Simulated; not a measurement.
# What ZrPbO3 in Imma, a phase reached by a soft mode distorts into, part 3 of 3

Wanted: the energy along a soft mode of ZrPbO3 in Imma, a phase reached by a soft mode and the structure at the end.

DFT PBEsol, scalar-relativistic, plane waves, PAW; PAW set soft_1.

So far. Step 5 (Energy along the mode, all amplitudes (two of the runs …): The lowest of the steps tried is at 0.22 Å, 1.88 meV/atom below the parent; the bottom of the well need not coincide with a step. Step 7 (The new phase in its own primitive cell): The largest force component left is 0.20 meV/Å and the pressure is 0.001 GPa, within the tolerances set. The cell now holds 14.21 Å³/atom.

The structure was built from a prototype and need not be the compound's stable phase.

**8. Modes of the new phase**

A relaxed structure may still be a saddle point, so its zone-centre modes are computed. The response to a homogeneous field gives the Born charges and the dielectric tensor.

File input.yaml:

```yaml
crystal:
  lattice:
    - [-4.0901801574, 2.9411361106, 2.952927146]
    - [4.0901801574, -2.9411361106, 2.952927146]
    - [4.0901801574, 2.9411361106, -2.952927146]
  atoms:
    - { symbol: Pb, position: [0.0483647358, 0.7897425304, 0.7586222054] }
    - { symbol: Pb, position: [0.031120325, 0.2897425304, 0.2413777946] }
    - { symbol: Zr, position: [0.4960026709, 0.9960026709, 0.5] }
    - { symbol: Zr, position: [0.4960026709, 0.4960026709, 0.0] }
    - { symbol: O, position: [0.390956499, 0.1995555272, 0.6914009718] }
    - { symbol: O, position: [0.5081545554, 0.6995555272, 0.3085990282] }
    - { symbol: O, position: [0.9777710287, 0.2501037168, 0.7944780887] }
    - { symbol: O, position: [0.9777710287, 0.68329294, 0.2276673119] }
    - { symbol: O, position: [0.4556256281, 0.18329294, 0.2055219113] }
    - { symbol: O, position: [0.4556256281, 0.7501037168, 0.7723326881] }
kpoints:
  mp_grid: { grid: [6, 6, 6] }
hamiltonian:
  xc: pbesol
  pseudopotentials: { kind: paw, paw: { folder: soft_1 }, xc_functional: pbe }
scf:
  occupations: { method: fixed }
output:
  eigenvalues: true
phonons:
  method: dfpt
  dielectric: true
  rigid_motions: translations
```

On the command line:

```console
$ dft run input.yaml --threads 8 --pin off --max-ram 16384MiB --backend cpu --events-out ev --progress --plain --runs-dir out
```

Numbers of over 12 decimals in the logs are rounded to 6 here.

Log:

```text
[...]
Crystal: 10 atoms, lattice volume = 142.092 Å³
Basis set: ecut = 420 eV, 2737 PW (Γ), exchange–correlation on 80×80×80 points (8 copies of the dense FFT grid, shifted against one another)
Bands: 54, of which v1, the nominal top of the filled ones, is band 44 counted from 1 (43 counted from 0)
Symmetry: 4 space group operations
k-points: 112 of 216 (irreducible under 1 space group operation, time reversal used)
[...]
SCF iter   1: F=—  HF=-35148.547791 eV  |F-HF|=—  |Δ(HF+E_count)|=         —  Δρ=5.12e-2  dr2=5.98e0  ethr=3.10e-3  ⟨swp⟩=5.0  Hψ=19787  notcnv=0  defer=764
[...]
SCF iter  11: F=-35146.679504 eV  HF=-35146.679504 eV  |F-HF|=7.28e-12  |Δ(HF+E_count)|=  2.91e-10  Δρ=1.70e-7  dr2=4.58e-11  ethr=1.00e-12  ⟨swp⟩=15.2  Hψ=41511  notcnv=0
SCF 1 converged in 11 iterations: F = -35146.679504 eV  dr2 = 4.58e-11
[...]
NSCF: frozen V_eff on 5 k-points
[...]
Bands: 45, of which v1, the nominal top of the filled ones, is band 44 counted from 1 (43 counted from 0)
k-points: 45 of 216 (time reversal used)
[...]
Eigensolver: Dense (45 Hₖ)
SCF iter   1: F=—  HF=-35146.525811 eV  |F-HF|=—  |Δ(HF+E_count)|=         —  Δρ=5.05e-4  dr2=9.05e-5  ethr=1.00e-1
[...]
SCF iter   5: F=-35146.525930 eV  HF=-35146.525930 eV  |F-HF|=6.52e-9  |Δ(HF+E_count)|=   1.29e-7  Δρ=3.69e-6  dr2=1.67e-8  ethr=2.00e-10
SCF 1 converged in 5 iterations: F = -35146.525930 eV  dr2 = 1.67e-8
[...]
SCF converged after 11 iterations
Free energy (F): -35146.679504 eV
[...]
Internal energy: -35146.679504 eV  (E = F + TS)
E sigma→0 (E₀):  -35146.679504 eV
Fermi energy:    9.915014 eV
[...]
--- Band table (eV; the first three rows and the last of 112) ---
  k-point 0: bands = [... 40 lower, 9.0054, 9.1874, 9.3666, 9.4070, 13.2873, 13.5627, 13.7403, 15.7794, ... 6 higher]
  k-point 1: bands = [... 40 lower, 8.8595, 9.0873, 9.2811, 9.4502, 13.5152, 13.6267, 13.8432, 15.1222, ... 6 higher]
  k-point 2: bands = [... 40 lower, 8.7530, 8.9094, 9.0702, 9.4140, 13.6063, 13.7722, 14.2214, 14.4149, ... 6 higher]
  k-point 111: bands = [... 40 lower, 8.8422, 9.0168, 9.3162, 9.9150, 12.6251, 13.6955, 14.4553, 14.6133, ... 6 higher]
[...]
ASR residual: 4.272e-5 → 0.000e0 eV/Å²; symmetrization residual: 3.367e-6 eV/Å²
[...]
ε∞ (high-frequency dielectric tensor):
        6.302561    -0.000000    -0.000000
       -0.000000     6.349851     0.000000
       -0.000000     0.000000     6.082370
[...]
Born effective charges Z* (e; rows j = field, columns β = displacement):
    site 0:
         3.49782   -0.00000   -0.00000
        -0.00000    3.52698    0.12197
        -0.00000    0.09716    3.33800
    site 1:
         3.49782   -0.00000   -0.00000
        -0.00000    3.52698   -0.12197
        -0.00000   -0.09716    3.33800
    site 2:
         5.85933    0.30515   -0.00000
         0.28347    5.99959   -0.00000
        -0.00000   -0.00000    5.57999
    site 3:
         5.85933   -0.30515   -0.00000
        -0.28347    5.99959   -0.00000
        -0.00000    0.00000    5.57999
    site 4:
        -4.50378    0.00000    0.00000
         0.00000   -2.27041    0.32644
         0.00000    0.25037   -2.47516
    site 5:
        -4.50378    0.00000    0.00000
         0.00000   -2.27041   -0.32644
         0.00000   -0.25037   -2.47516
    site 6:
        -2.42669   -0.34884    0.04735
        -0.38085   -3.62808   -1.15246
        -0.02824   -1.13496   -3.22141
    site 7:
        -2.42669    0.34884   -0.04735
         0.38085   -3.62808   -1.15246
         0.02824   -1.13496   -3.22141
    site 8:
        -2.42669   -0.34884   -0.04735
        -0.38085   -3.62808    1.15246
         0.02824    1.13496   -3.22141
    site 9:
        -2.42669    0.34884    0.04735
         0.38085   -3.62808    1.15246
        -0.02824    1.13496   -3.22141
  Z* charge neutrality: 1.880e-2 e pre-enforcement
[...]
optical modes at Γ without the LO–TO term, one row a degenerate level:
      ω (cm⁻¹)  modes    IR ((D/Å)²/amu)
        -36.28      1            14.9399
         52.42      1             4.7226
         55.68      1             0.0000
         60.28      1             1.0881
        102.56      1            12.4156
        103.79      1            10.9839
        138.81      1             1.0234
[...]
optical modes at Γ + LO–TO along q̂ = [1.0000, 0.0000, 0.0000]:
      ω (cm⁻¹)  modes    IR ((D/Å)²/amu)
[...]
optical modes at Γ + LO–TO along q̂ = [0.0000, 1.0000, 0.0000]:
      ω (cm⁻¹)  modes    IR ((D/Å)²/amu)
[...]
optical modes at Γ + LO–TO along q̂ = [0.0000, 0.0000, 1.0000]:
      ω (cm⁻¹)  modes    IR ((D/Å)²/amu)
[...]
270.00      1             0.0000
        293.32      1             4.7008
        317.45      1             0.0000
        326.83      1             0.0823
        353.36      1             0.3641
        396.94      1            16.4982
        491.41      1            36.7025
        491.82      1            41.8402
        535.79      1             0.0000
        545.47      1             0.3417
        640.56      1            86.1645
        771.25      1             0.0000
```

It took 4.2 min on 8 threads of Arm Neoverse V2, shared host; peak memory 3.8 GiB.

This step gave:

```
sum-rule residual before enforcement                    : 4.27e-5 eV/Å²
miss of the charge sum rule                             : 0.01880 e
estimated error of the dielectric tensor                : 0.02655
estimated error of the Born charges                     : 0.02887 e
point group                                             : mm2
highest optical mode at the zone centre (no LO-TO term) : 771.2 cm⁻¹
lowest optical zone-centre mode                         : -36.28 cm⁻¹
mean high-frequency dielectric constant                 : 6.245
largest Born charge (third of the trace)                : 5.813 e
top of the zone-centre spectrum with the field          : 771.2 cm⁻¹
```

Without the LO-TO term. Patterns of degenerate modes are one choice out of their space. The modes at Γ (shares of kinetic energy by element, %) (negative means imaginary):

```csv
mode,frequency (cm⁻¹),symmetry,Pb %,Zr %,O %
1,-36.3,B1,22,9,69
2,0.0,acoustic,60,26,14
3,0.0,acoustic,60,26,14
4,0.0,acoustic,60,26,14
5,52.4,B2,74,6,21
6,55.7,A2,94,2,3
7,60.3,A1,95,0,5
8,102.6,B2,50,22,28
9,103.8,A1,35,21,43
10,138.8,B1,17,25,58
11,147.2,B2,12,1,87
12,174.1,A1,9,29,62
13,197.7,B1,0,38,61
14,206.0,B2,2,48,50
15,223.5,A2,3,0,97
16,234.0,B2,1,6,94
17,248.7,A1,0,19,80
18,259.8,A1,0,0,99
19,265.0,B1,1,91,8
20,270.0,A2,2,95,3
21,293.3,B2,2,87,10
22,317.4,A2,0,0,99
23,327.5,A1,1,0,99
24,353.4,B2,0,0,100
25,491.4,B1,0,3,97
26,491.8,B2,0,3,97
27,509.2,A1,0,3,97
28,535.8,A2,0,3,97
29,545.5,B1,0,6,94
30,771.2,A2,0,0,100
```

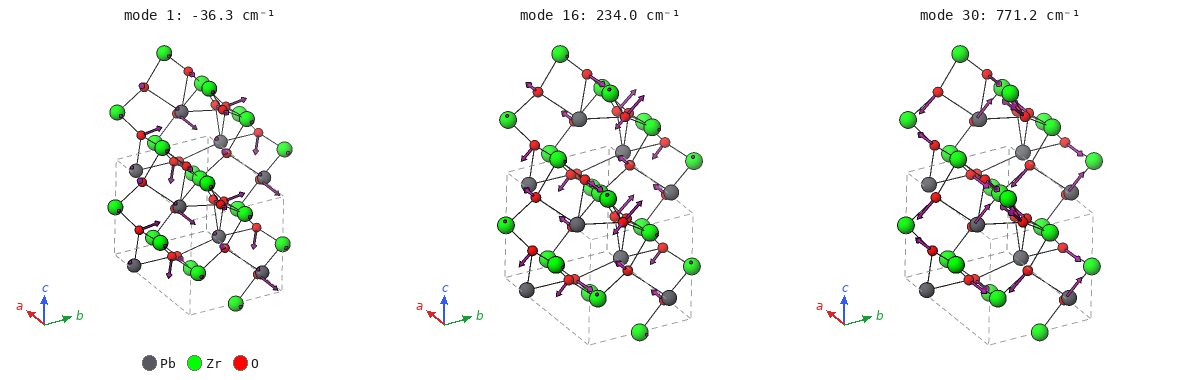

Displacement patterns of modes 1, 16 and 30 at Γ; arrows are exaggerated. 1×1×2 conventional cells are drawn. Some periodic images of atoms are drawn too.

Optical modes at the zone centre, without and with the macroscopic field of the longitudinal modes; each column is sorted by frequency, so a row need not hold one and the same mode. Modes with and without the field, by row:

```csv
rank among optical modes,no field (cm⁻¹),"q along (1, 0, 0) (cm⁻¹)","q along (0, 1, 0) (cm⁻¹)","q along (0, 0, 1) (cm⁻¹)"
1,-36.3,52.4,-36.3,-36.3
2,52.4,55.7,55.7,52.4
3,55.7,60.3,60.3,55.7
4,60.3,70.5,62.7,62.9
5,102.6,102.6,103.8,102.6
6,103.8,103.8,125,126.7
7,138.8,140.1,138.8,138.8
8,147.2,147.2,147.7,147.2
9,174.1,174.1,174.1,183.8
10,197.7,206,197.7,197.7
11,206,223.5,223.5,206
12,223.5,234,232.9,223.5
13,234,248.7,248.7,234
14,248.7,259.8,259.8,259.3
15,259.8,261.9,265,265
16,265,270,270,270
17,270,293.3,285.3,293.3
18,293.3,317.4,317.4,317.4
19,317.4,327.5,327.5,326.8
20,327.5,353.4,350.9,353.4
21,353.4,366.6,373.2,396.9
22,491.4,491.8,491.4,491.4
23,491.8,509.2,509.2,491.8
24,509.2,535.8,535.8,535.8
25,535.8,544.9,545.5,545.5
26,545.5,641.6,656.2,640.6
27,771.2,771.2,771.2,771.2
```

Born charge (rows field, columns displacement) (e), principal values of the symmetric part by kind of site:

```csv
atom,atoms with these values,low,middle,high,mean
Pb1,2,3.29,3.50,3.58,3.45
Zr3,2,5.58,5.63,6.23,5.81
O5,2,-4.50,-2.68,-2.07,-3.08
O7,4,-4.62,-2.58,-2.08,-3.09
```

In full for Zr3:

```
5.86 0.31 0.00
0.28 6.00 0.00
0.00 0.00 5.58
```

High-frequency dielectric tensor:

```
6.30 0.00 0.00
0.00 6.35 0.00
0.00 0.00 6.08
```

Transverse modes; imaginary modes are left out. Infrared lines, with heights relative to the strongest:

```csv
position (cm⁻¹),relative intensity
52,8.2
56,0.0
60,1.9
103,22
104,19
139,1.8
147,0.5
174,12
198,100
206,94
224,0.0
234,3.4
249,89
260,4.6
265,4.5
270,0.0
293,8.1
318,0.0
328,0.6
353,0.6
491,64
492,72
509,53
536,0.0
546,0.6
771,0.0
```

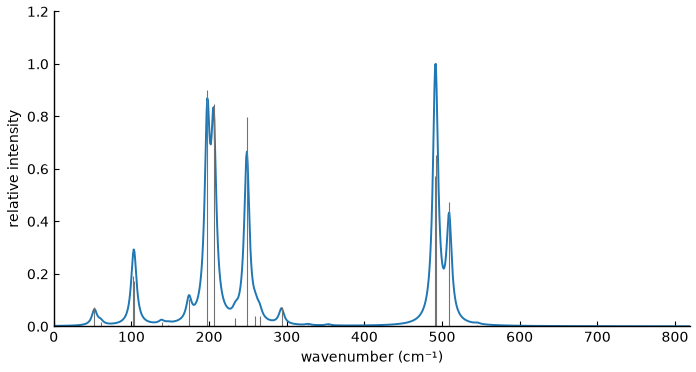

The infrared spectrum, broadened with Lorentzians of width 8 cm⁻¹; bars mark the lines.

Before it was imposed, the acoustic sum rule was missed by 4.3e-5 eV/Å² and the charge sum rule by 0.019 e. Small misses are needed for a sound result but don't prove that mesh and cutoff are converged. The lowest optical mode is imaginary, 36.3i cm⁻¹, so the energy falls along it.

**9. The phases reached**

The phases reached along the modes that were followed are set side by side.

Energies are those of the first relaxation, on the mesh of the frozen mode; space group, volume and gap are those of the last relaxation. Phases, by row:

```csv
mode frozen in,space group,energy from parent (meV/atom),volume (Å³/atom),gap on mesh (eV),lowest zone-centre optical mode (cm⁻¹),largest shift (Å)
parent,Imma,0,13.95,2.052,–,–
"q = (0, 0, 0), 58i cm⁻¹",Ima2,-7.29,14.21,2.71,-36.3,0.335
```

**10. What came out**

```json
{"unstable mode of the parent": "q = (0, 0, 0), 58i cm⁻¹", "depth at the lowest point sampled": "1.88 meV/atom", "largest atomic shift at that point": "0.22 Å", "space group reached (within 0.01 Å)": "Ima2", "energy gained over the parent (first relaxation, on the mesh of the frozen mode)": "7.29 meV/atom", "volume per atom, phase reached": "14.2 Å³", "gap on the k-mesh, phase reached": "2.71 eV", "lowest optical zone-centre mode, phase reached": "-36.3 cm⁻¹", "highest optical mode at the zone centre (no LO-TO term), phase reached": "771 cm⁻¹"}
```

What this shows: Along this mode the structure falls into Ima2, 7.29 meV/atom below the parent. At the parent's cell the well is 1.883 meV/atom deep on the steps tried, with its lowest point at a shift of 0.22 Å. Relaxing atoms and cell changes the gain by +5.41 meV/atom against the lowest step (energies at zero smearing). Most of the total comes from this relaxation. The new phase still has an imaginary mode at the zone centre of its cell, so it is a saddle point on the way to a lower structure. Each path keeps the symmetry of its pattern, so a lower phase may lie along a pattern not tried. Spin-orbit coupling is left out, which can matter for the heavy elements here. The PAW files were made for PBE and serve the other functionals too. The starting cell was built on a prototype and not taken from a measurement, so the phase need not exist.

[Logs are printed without paths, hosts, clocks, repeated set-up lines and the standing remarks that a program may print on its own settings, such as how far it seeks lower states.]

[Hosts, paths, dates, database ids (printed as entryN), source tags and the programs' standing remarks are cut or masked in the printed files.]
